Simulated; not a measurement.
## Na$_{2}$GeO$_{2}$: geometry relaxation (part 1 of 2)

System: Na$_{2}$GeO$_{2}$ (10 atoms in the cell).
Method: DFT PBE, scalar-relativistic, plane waves, PAW, no spin polarisation.

The structure was made by a generator, so it may or may not be a known phase.

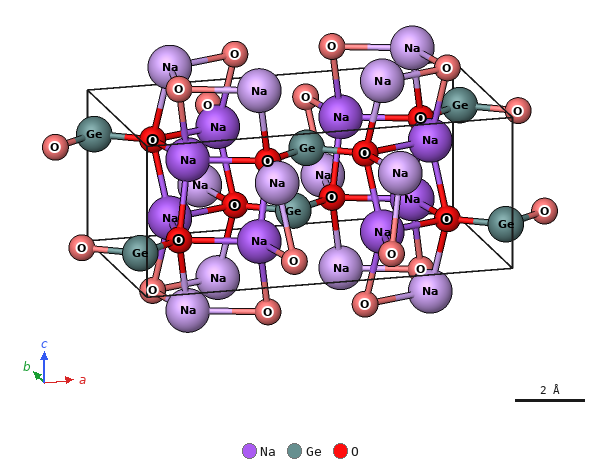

**Figure 1.** The input geometry (ball-and-stick view of the cell 2 times as large as that of the calculation, set on its symmetry axes, seen slightly off an axis; neighbours outside the cell are drawn fainter). Near neighbours in the crystal (not all of them lie inside the picture): Na has 4 O at 2.34 to 2.36 Å; Ge has 2 O at 1.80 Å; O has 1 Ge at 1.80 Å and 4 Na at 2.34 to 2.36 Å.

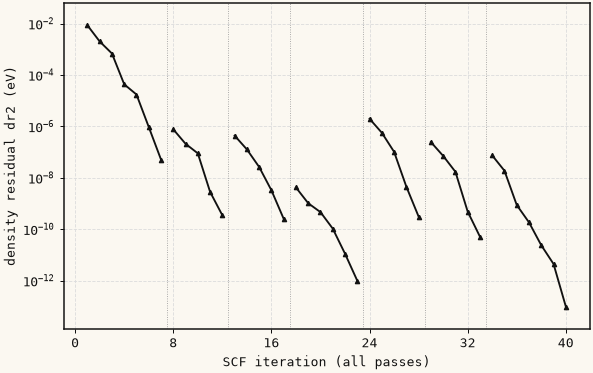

**Figure 2.** Convergence of the self-consistent field: density residual dr2 against the SCF iteration. The dotted lines part the SCF passes of the relaxation: geometry steps, rejected trials and re-solves on a re-selected basis. The 7 passes take 5 to 7 iterations each, 40 in all.

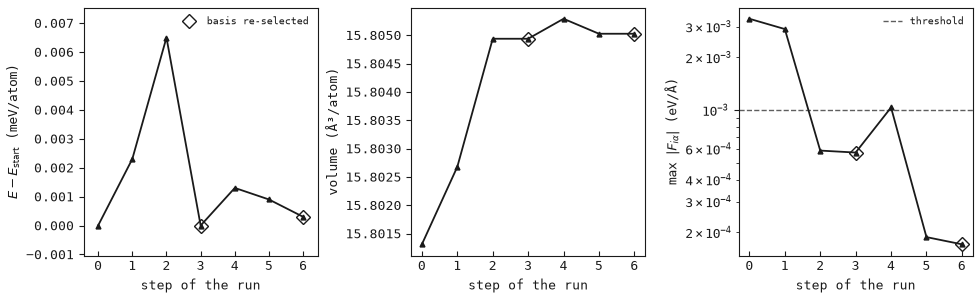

**Figure 3.** Progress of the relaxation, step by step (the first geometry is step 0 here and step 1 in the log). The energy rises by next to nothing (0.0 meV per atom) in 4 geometry steps. The largest force component goes from 0.0033 to 0.00017 eV/Å. The pressure goes from 0.00 to 0.00 GPa. 1 further SCF at an unchanged geometry re-selected the plane-wave basis for the new cell. No atom moves by more than 0.005 Å relative to the cell. The space group stays Cmcm (No. 63). The energy change given includes the shifts at the re-selections in mid-walk, which come without any move. A last SCF at the same geometry on a re-selected plane-wave basis shifts the energy by next to nothing (0.0 meV per atom).

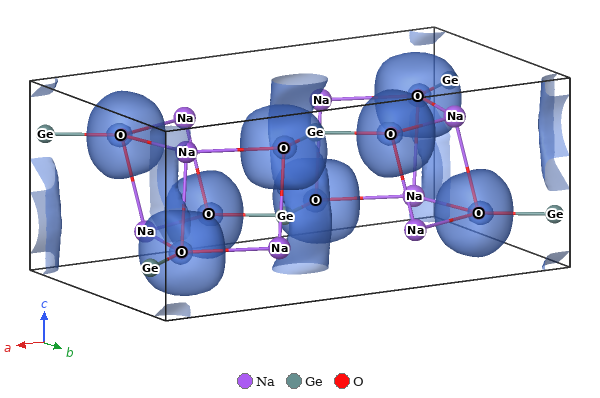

**Figure 4.** Isosurface of the electron localisation function at 0.6 (blue), seen at an oblique angle. Core shells and regions of very low density are left out. Sticks mark near contacts. The outline is the cell set on symmetry axes. Values along the shortest contacts: Ge–O (1.80 Å): the ELF is about 0.50 at the midpoint. Na–O (2.34 Å): the ELF is about 0.15 at the midpoint, which marks a contact without a shared pair. In a PAW calculation such maps are meaningful between the atoms, not at the nuclei.

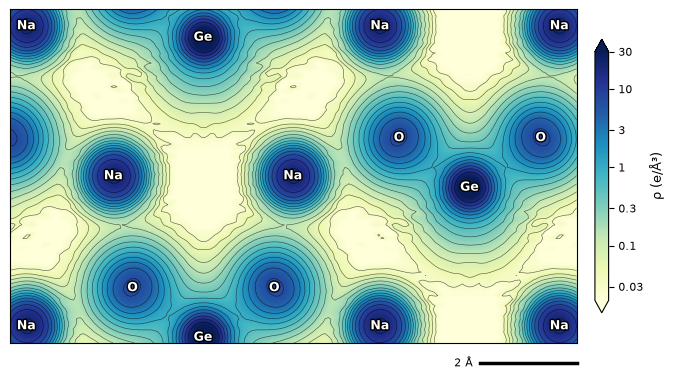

**Figure 5.** Valence pseudo-density on the (001) plane of the conventional cell. Ge–O (1.80 Å): ρ is about 0.97 e/Å³ halfway. Na–O (2.36 Å): ρ is about 0.17 e/Å³ halfway. The density dies away to nearly zero in the voids.

These pictures come from the run below.

Input:
```yaml
crystal:
  lattice:
    - [5.5429086, -3.1184918, 0.0]
    - [5.5429086, 3.1184918, 0.0]
    - [0.0, 0.0, 4.5706787]
  atoms:
    - { symbol: Na, position: [0.819279, 0.517425, 0.75] }
    - { symbol: Na, position: [0.517425, 0.819279, 0.25] }
    - { symbol: Na, position: [0.180721, 0.482575, 0.25] }
    - { symbol: Na, position: [0.482575, 0.180721, 0.75] }
    - { symbol: Ge, position: [0.112856, 0.887144, 0.75] }
    - { symbol: Ge, position: [0.887144, 0.112856, 0.25] }
    - { symbol: O, position: [0.145102, 0.589043, 0.75] }
    - { symbol: O, position: [0.410957, 0.854898, 0.75] }
    - { symbol: O, position: [0.854898, 0.410957, 0.25] }
    - { symbol: O, position: [0.589043, 0.145102, 0.25] }
basis:
  ecutwfc: 420
kpoints:
  mp_grid: { grid: [8, 8, 8] }
hamiltonian:
  xc: pbe
scf:
  occupations: { method: gaussian, width: 0.01 }
output:
  forces: true
  stress: true
  eigenvalues: true
  write_density: true
  write_potential: true
  elf: true
  volumetric_format: npy
relax:
  adjacent_minimum: "off"
  f_tol: 0.001
  max_steps: 60
  cell: { stress_tol: 0.01 }
```

Launched with:
```bash
dft run input.yaml --threads 4 --pin off --max-ram 8192MiB --backend cpu --events-out ev --progress --plain --runs-dir out
```

What the program printed:
```
Engine: dft, aarch64-unknown-linux-gnu
Pseudopotentials: kind: paw
Pseudopotential: Na, paw, valence charge 9, recommended cutoff 420 eV (normal), Na.paw
Pseudopotential: Ge, paw, valence charge 14, recommended cutoff 420 eV (normal), Ge.paw
Pseudopotential: O, paw, valence charge 6, recommended cutoff 420 eV (normal), O.paw
Functional definition: PBE
  parameter kappa = 0.804
  parameter beta = 0.06672455060314922
  exchange = pbe_x(kappa = kappa, mu = beta*pi^2/3)
  correlation = pbe_c(beta = beta)
Crystal: 10 atoms, lattice volume = 158.013 Å³
Basis set: ecut = 420 eV, 3115 PW (Γ), exchange–correlation on 90×90×64 points (8 copies of the dense FFT grid, shifted against one another)
Bands: 54, of which v1, the nominal top of the filled ones, is band 44 counted from 1 (43 counted from 0)
Symmetry: 8 space group operations
Space group: Cmcm (ITA 63), of the structure as read, at distance tolerance 5.4e-5 Å
k-points: 105 of 512
Non-local potential: Na, projectors of the file, l = 0: 3, l = 1: 2, l = 2: 1
Non-local potential: Ge, projectors of the file, l = 0: 2, l = 1: 2, l = 2: 3, l = 3: 1
Non-local potential: O, projectors of the file, l = 0: 2, l = 1: 2, l = 2: 1
PAW form: soft (Blöchl's): semilocal exchange-correlation on the pseudo side does not see the compensation charge
PAW one-centre angular grid: Na, 110 points (default); XC on 64 Gauss nodes
PAW one-centre angular grid: Ge, 590 points (default); XC on 64 Gauss nodes
PAW one-centre angular grid: O, 110 points (default); XC on 64 Gauss nodes
Initial density: superposition of atomic densities (neutral atoms: chi_scale 0, normalization atom), corrected by the library's trained network
Initial wavefunctions: pseudopotential atomic-orbital guess
Functional: x = pbe(κ = 0.804, μ = 0.2195149727645171), c = pbe(β = 0.06672455060314922)
SCF iter   1: F=—  HF=-16810.029435 eV  |F-HF|=—  |Δ(HF+E_count)|=         —  Δρ=3.50e-3  dr2=8.61e-3  ethr=1.77e-3  ⟨swp⟩=6.1  Hψ=21007  notcnv=0  defer=8
preconditioner: auto → Resta (q_TF=auto, 2.475 Å⁻¹)  ε∞=2.5  [insulator: Δε(μ)=0.177 eV  Ē_g=21.332 eV  σ=0.010 eV  W_gap=1.00  n_scr=44 (ndim 8)  ℏωp=26.4 eV  f_vac=0.165  D(μ)=0.00/eV (n_scr^D=0)  ε∞_Penn≈2.5]
SCF iter   2: F=—  HF=-16810.026113 eV  |F-HF|=—  |Δ(HF+E_count)|=   3.32e-3  Δρ=1.72e-3  dr2=2.03e-3  ethr=9.79e-6  ⟨swp⟩=3.0  Hψ=11780  notcnv=0  defer=463
SCF iter   3: F=—  HF=-16810.026804 eV  |F-HF|=—  |Δ(HF+E_count)|=   6.91e-4  Δρ=6.69e-4  dr2=6.90e-4  ethr=2.30e-6  ⟨swp⟩=2.0  Hψ=9793  notcnv=0  defer=463
SCF iter   4: F=—  HF=-16810.026783 eV  |F-HF|=—  |Δ(HF+E_count)|=   2.04e-5  Δρ=1.62e-4  dr2=4.36e-5  ethr=7.84e-7  ⟨swp⟩=2.0  Hψ=7629  notcnv=0  defer=463
SCF iter   5: F=—  HF=-16810.026845 eV  |F-HF|=—  |Δ(HF+E_count)|=   6.14e-5  Δρ=1.05e-4  dr2=1.75e-5  ethr=4.95e-8  ⟨swp⟩=2.0  Hψ=9693  notcnv=0  defer=463
SCF iter   6: F=—  HF=-16810.026845 eV  |F-HF|=—  |Δ(HF+E_count)|=   2.46e-7  Δρ=2.88e-5  dr2=9.54e-7  ethr=1.99e-8  ⟨swp⟩=2.0  Hψ=9407  notcnv=0  defer=463
SCF iter   7: F=-16810.026846 eV  HF=-16810.026846 eV  |F-HF|=8.72e-8  |Δ(HF+E_count)|=   1.53e-6  Δρ=6.68e-6  dr2=5.14e-8  ethr=1.14e-10  ⟨swp⟩=10.9  Hψ=39714  notcnv=0
SCF 1 converged in 7 iterations: F = -16810.026846 eV  dr2 = 5.14e-8
  greatest PAW one-centre occupation: 0.999 electrons in one spin orbital (limit 2), on the Na atom at site 3 (counted from 0), in its partial waves of l = 0
relax step   1: F+E_penalty+E_count = -16810.02684618 eV  Δ(F+E_penalty+E_count) = +0.000e0 eV  max|allowed force component| = 3.326e-3 eV/Å  Δτ_max = 0.0000 Å  P = +0.003 GPa  Ω = 158.013 Å³  (7 SCF iters, dr2 threshold 1.00e-7 eV, accepted)
Crystal: 10 atoms, lattice volume = 158.027 Å³
Initial density: handed on by an earlier stage of this run
Initial wavefunctions: those handed on with the density
iter 1 solved again at ethr=7.93e-10 eV; its pass at ethr=3.10e-3 eV (dr2=6.98e-7 eV) is discarded
SCF iter   1: F=—  HF=-16810.026815 eV  |F-HF|=—  |Δ(HF+E_count)|=         —  Δρ=3.59e-5  dr2=7.71e-7  ethr=7.93e-10  ⟨swp⟩=2.0  Hψ=21318  notcnv=0
preconditioner: auto → Resta (q_TF=auto, 2.475 Å⁻¹)  ε∞=2.5  [insulator: Δε(μ)=0.165 eV  Ē_g=21.340 eV  σ=0.010 eV  W_gap=1.00  n_scr=44 (ndim 8)  ℏωp=26.4 eV  f_vac=0.169  D(μ)=0.00/eV (n_scr^D=0)  ε∞_Penn≈2.5]
SCF iter   2: F=—  HF=-16810.026823 eV  |F-HF|=—  |Δ(HF+E_count)|=   8.02e-6  Δρ=1.79e-5  dr2=2.12e-7  ethr=7.93e-10  ⟨swp⟩=2.0  Hψ=10290  notcnv=0
SCF iter   3: F=—  HF=-16810.026823 eV  |F-HF|=—  |Δ(HF+E_count)|=   2.68e-8  Δρ=8.24e-6  dr2=8.98e-8  ethr=2.41e-10  ⟨swp⟩=2.0  Hψ=9786  notcnv=0
SCF iter   4: F=—  HF=-16810.026823 eV  |F-HF|=—  |Δ(HF+E_count)|=   1.36e-8  Δρ=1.41e-6  dr2=2.85e-9  ethr=1.02e-10  ⟨swp⟩=2.0  Hψ=7360  notcnv=0
SCF iter   5: F=-16810.026823 eV  HF=-16810.026823 eV  |F-HF|=2.84e-10  |Δ(HF+E_count)|=   2.10e-9  Δρ=4.75e-7  dr2=3.49e-10  ethr=1.44e-12  ⟨swp⟩=6.0  Hψ=26447  notcnv=0
SCF 2 converged in 5 iterations: F = -16810.026823 eV  dr2 = 3.49e-10
relax step   2: F+E_penalty+E_count = -16810.02682301 eV  Δ(F+E_penalty+E_count) = +2.317e-5 eV  max|allowed force component| = 2.905e-3 eV/Å  Δτ_max = 0.0002 Å  P = +0.002 GPa  Ω = 158.027 Å³  energy of the carried Pulay correction = -2.630e-5 eV  (5 SCF iters, dr2 threshold 1.26e-9 eV, accepted)
Crystal: 10 atoms, lattice volume = 158.049 Å³
iter 1 solved again at ethr=4.49e-10 eV; its pass at ethr=3.10e-3 eV (dr2=3.95e-7 eV) is discarded
SCF iter   1: F=—  HF=-16810.026773 eV  |F-HF|=—  |Δ(HF+E_count)|=         —  Δρ=2.42e-5  dr2=4.40e-7  ethr=4.49e-10  ⟨swp⟩=2.0  Hψ=21083  notcnv=0
preconditioner: auto → Resta (q_TF=auto, 2.475 Å⁻¹)  ε∞=2.5  [insulator: Δε(μ)=0.164 eV  Ē_g=21.340 eV  σ=0.010 eV  W_gap=1.00  n_scr=44 (ndim 8)  ℏωp=26.4 eV  f_vac=0.169  D(μ)=0.00/eV (n_scr^D=0)  ε∞_Penn≈2.5]
SCF iter   2: F=—  HF=-16810.026781 eV  |F-HF|=—  |Δ(HF+E_count)|=   7.95e-6  Δρ=1.23e-5  dr2=1.28e-7  ethr=4.49e-10  ⟨swp⟩=2.0  Hψ=10290  notcnv=0
SCF iter   3: F=—  HF=-16810.026781 eV  |F-HF|=—  |Δ(HF+E_count)|=   1.44e-8  Δρ=4.52e-6  dr2=2.65e-8  ethr=1.46e-10  ⟨swp⟩=2.2  Hψ=8800  notcnv=0
SCF iter   4: F=—  HF=-16810.026781 eV  |F-HF|=—  |Δ(HF+E_count)|=   3.00e-9  Δρ=1.58e-6  dr2=3.28e-9  ethr=3.01e-11  ⟨swp⟩=2.0  Hψ=7559  notcnv=0
SCF iter   5: F=-16810.026781 eV  HF=-16810.026781 eV  |F-HF|=2.80e-10  |Δ(HF+E_count)|=  8.15e-10  Δρ=4.00e-7  dr2=2.55e-10  ethr=1.00e-12  ⟨swp⟩=4.4  Hψ=27170  notcnv=0
SCF 3 converged in 5 iterations: F = -16810.026781 eV  dr2 = 2.55e-10
relax step   3: F+E_penalty+E_count = -16810.02678078 eV  Δ(F+E_penalty+E_count) = +4.223e-5 eV  max|allowed force component| = 5.870e-4 eV/Å  Δτ_max = 0.0001 Å  P = -0.001 GPa  Ω = 158.049 Å³  energy of the carried Pulay correction = -6.955e-5 eV  (5 SCF iters, dr2 threshold 5.27e-10 eV, accepted)
Initial wavefunctions: pseudopotential atomic-orbital guess (no wavefunctions were taken with the density)
iter 1 solved again at ethr=4.77e-8 eV; its pass at ethr=3.10e-3 eV (dr2=4.20e-5 eV) is discarded
SCF iter   1: F=—  HF=-16810.026837 eV  |F-HF|=—  |Δ(HF+E_count)|=         —  Δρ=3.54e-6  dr2=4.22e-9  ethr=4.77e-8  ⟨swp⟩=3.3  Hψ=38573  notcnv=0
eigensolver tolerance schedule: the retry pair's looser diagonalisation over-reported the residual by 9942.55 of it (diagonalisation noise at 0.18 of the residual, at the tolerance the schedule requests for it); recorded, not acted on — ethr = c·dr2/N_el stays at c = 1.0e-1
SCF iter   2: F=—  HF=-16810.026846 eV  |F-HF|=—  |Δ(HF+E_count)|=   8.18e-6  Δρ=1.69e-6  dr2=1.03e-9  ethr=4.80e-12  ⟨swp⟩=3.0  Hψ=13825  notcnv=0
SCF iter   3: F=—  HF=-16810.026846 eV  |F-HF|=—  |Δ(HF+E_count)|=   3.12e-9  Δρ=1.11e-6  dr2=4.63e-10  ethr=1.18e-12  ⟨swp⟩=3.0  Hψ=10526  notcnv=0
SCF iter   4: F=—  HF=-16810.026846 eV  |F-HF|=—  |Δ(HF+E_count)|=   2.65e-9  Δρ=3.82e-7  dr2=1.06e-10  ethr=1.00e-12  ⟨swp⟩=2.0  Hψ=7785  notcnv=0
SCF iter   5: F=—  HF=-16810.026846 eV  |F-HF|=—  |Δ(HF+E_count)|=  2.11e-10  Δρ=8.43e-8  dr2=1.12e-11  ethr=1.00e-12  ⟨swp⟩=1.6  Hψ=5740  notcnv=0
SCF iter   6: F=-16810.026846 eV  HF=-16810.026846 eV  |F-HF|=3.64e-12  |Δ(HF+E_count)|=  3.64e-12  Δρ=2.32e-8  dr2=9.94e-13  ethr=1.00e-12  ⟨swp⟩=4.9  Hψ=20222  notcnv=0
SCF 4 converged in 6 iterations: F = -16810.026846 eV  dr2 = 9.94e-13
relax step   4: F+E_penalty+E_count = -16810.02684567 eV  Δ(F+E_penalty+E_count) = -6.489e-5 eV  max|allowed force component| = 5.716e-4 eV/Å  Δτ_max = 0.0000 Å  P = -0.000 GPa  Ω = 158.049 Å³  stress off target by 2.54e-2 GPa  SCF on the basis re-selected at this cell (its energy is not comparable with the rows above)  (6 SCF iters)
basis re-selected at this cell: Δ(F+E_penalty+E_count) = -6.489e-5 eV, ΔP = +0.001 GPa vs the last step (what re-selecting the basis moved, of the pressure what is left beyond the Pulay correction that the steps carried, after the strain that the cell walked since its last selection, with what the two solves' SCF thresholds leave and, on support functions, any second-order correction that the steps lacked; it is no measure of the basis error at this ecutwfc). This SCF's stress stands 2.54e-2 GPa from its target on what of the cell is left free (relax.cell.stress_tol is 1.00e-2 GPa) and its largest allowed force component is 5.72e-4 eV/Å (relax.f_tol is 1.00e-3 eV/Å): not within both, so this SCF does not close the relaxation
Crystal: 10 atoms, lattice volume = 158.053 Å³
iter 1 solved again at ethr=1.69e-9 eV; its pass at ethr=3.10e-3 eV (dr2=1.49e-6 eV) is discarded
SCF iter   1: F=—  HF=-16810.026825 eV  |F-HF|=—  |Δ(HF+E_count)|=         —  Δρ=5.38e-5  dr2=1.99e-6  ethr=1.69e-9  ⟨swp⟩=2.6  Hψ=22056  notcnv=0
preconditioner: auto → Resta (q_TF=auto, 2.475 Å⁻¹)  ε∞=2.5  [insulator: Δε(μ)=0.161 eV  Ē_g=21.339 eV  σ=0.010 eV  W_gap=1.00  n_scr=44 (ndim 8)  ℏωp=26.4 eV  f_vac=0.169  D(μ)=0.00/eV (n_scr^D=0)  ε∞_Penn≈2.5]
SCF iter   2: F=—  HF=-16810.026833 eV  |F-HF|=—  |Δ(HF+E_count)|=   7.94e-6  Δρ=2.78e-5  dr2=5.70e-7  ethr=1.69e-9  ⟨swp⟩=2.0  Hψ=10290  notcnv=0
SCF iter   3: F=—  HF=-16810.026833 eV  |F-HF|=—  |Δ(HF+E_count)|=   1.49e-8  Δρ=8.77e-6  dr2=1.03e-7  ethr=6.48e-10  ⟨swp⟩=3.0  Hψ=9829  notcnv=0
SCF iter   4: F=—  HF=-16810.026833 eV  |F-HF|=—  |Δ(HF+E_count)|=   1.73e-8  Δρ=2.17e-6  dr2=4.54e-9  ethr=1.17e-10  ⟨swp⟩=2.0  Hψ=7475  notcnv=0
SCF iter   5: F=-16810.026833 eV  HF=-16810.026833 eV  |F-HF|=2.26e-10  |Δ(HF+E_count)|=   3.41e-9  Δρ=5.25e-7  dr2=3.11e-10  ethr=1.83e-12  ⟨swp⟩=6.0  Hψ=26262  notcnv=0
SCF 5 converged in 5 iterations: F = -16810.026833 eV  dr2 = 3.11e-10
relax step   5: F+E_penalty+E_count = -16810.02683322 eV  Δ(F+E_penalty+E_count) = +1.245e-5 eV  max|allowed force component| = 1.035e-3 eV/Å  Δτ_max = 0.0003 Å  P = +0.000 GPa  Ω = 158.053 Å³  energy of the carried Pulay correction = -2.097e-5 eV  (5 SCF iters, dr2 threshold 1.61e-9 eV, accepted)
Crystal: 10 atoms, lattice volume = 158.050 Å³
iter 1 solved again at ethr=2.80e-10 eV; its pass at ethr=3.10e-3 eV (dr2=2.46e-7 eV) is discarded
```

Run time: the PBE cell relaxation behind this (10 atoms in its input) needed 1.9 min of wall time on 4 threads of Arm Neoverse V1, with a peak memory of 0.96 GiB. The host was shared, and the program was a development build.
